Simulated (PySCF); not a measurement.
| atom | x (Å) | y (Å) | z (Å) |
| --- | --- | --- | --- |
| C | 3.2882 | -0.8447 | 1.1714 |
| C | 2.1401 | -1.3142 | 0.6835 |
| C | 1.4314 | -0.7735 | -0.5229 |
| N | -0.0058 | -0.5997 | -0.3375 |
| N | -0.6100 | -1.8092 | -0.1457 |
| C | -1.8563 | -1.9882 | -0.3651 |
| C | -2.8632 | -1.0435 | -0.9387 |
| Si | -0.5800 | 0.9757 | 0.2531 |
| C | 0.6779 | 1.7264 | 1.4260 |
| C | -0.8771 | 2.1863 | -1.1532 |
| H | 3.7998 | 0.0097 | 0.7140 |
| H | 3.7668 | -1.2955 | 2.0450 |
| H | 1.6400 | -2.1687 | 1.1531 |
| H | 1.5845 | -1.4600 | -1.3751 |
| H | 1.8684 | 0.1922 | -0.8265 |
| H | -2.1955 | -3.0116 | -0.1563 |
| H | -3.5413 | -1.5960 | -1.6070 |
| H | -2.3721 | -0.2507 | -1.5227 |
| H | -3.4882 | -0.5616 | -0.1701 |
| H | -1.8420 | 0.7101 | 1.0024 |
| H | 0.2670 | 2.6588 | 1.8463 |
| H | 0.9096 | 1.0424 | 2.2552 |
| H | 1.6236 | 1.9760 | 0.9214 |
| H | -1.6536 | 1.8411 | -1.8515 |
| H | 0.0510 | 2.3341 | -1.7285 |
| H | -1.1852 | 3.1676 | -0.7575 |

Geometry: PBE0-D3(BJ)/def2-SVP.

Theory: PBE0/pcSseg-1, SCF density, gas phase, non-relativistic (PySCF).

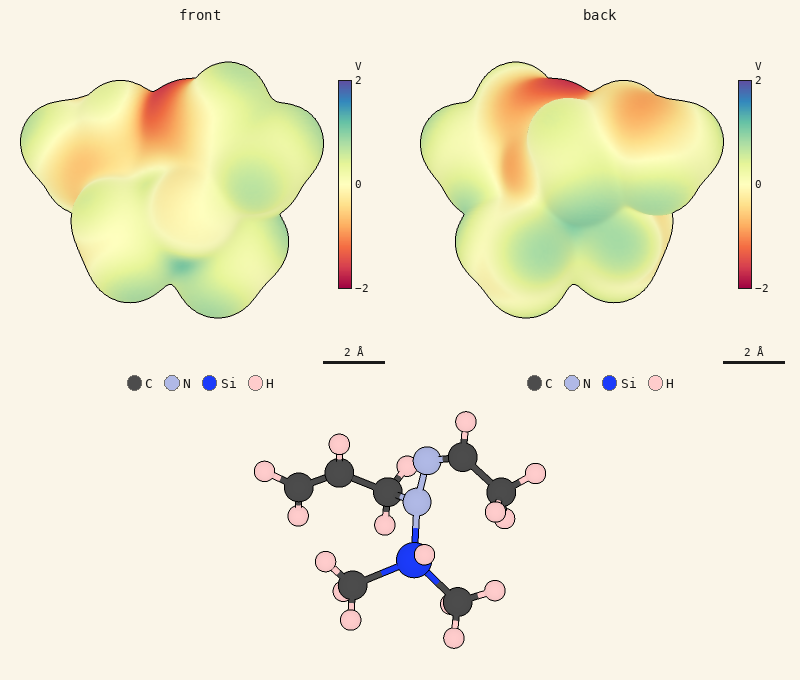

C₇H₁₆N₂Si. The molecular electrostatic potential painted on the density surface at 0.002 e/bohr³, seen from the front and from behind; red is negative and blue positive. The bare structure is drawn below in the same view.

> Describe the electrostatic potential map.

The most negative region (about −1.6 V) lies over N5, the most positive (about +0.9 V) over Si8 and H15. N5 is a likely acceptor of a hydrogen bond.

> What dipole moment does the calculation give?

Its dipole moment is 1.75 D.

Time and hardware: the PBE0/pcSseg-1 NMR shielding run behind this (26 atoms in its input) needed 66 s of wall time on one thread of Arm Neoverse V2, with a peak memory of 1.3 GiB. The host was shared with other jobs.
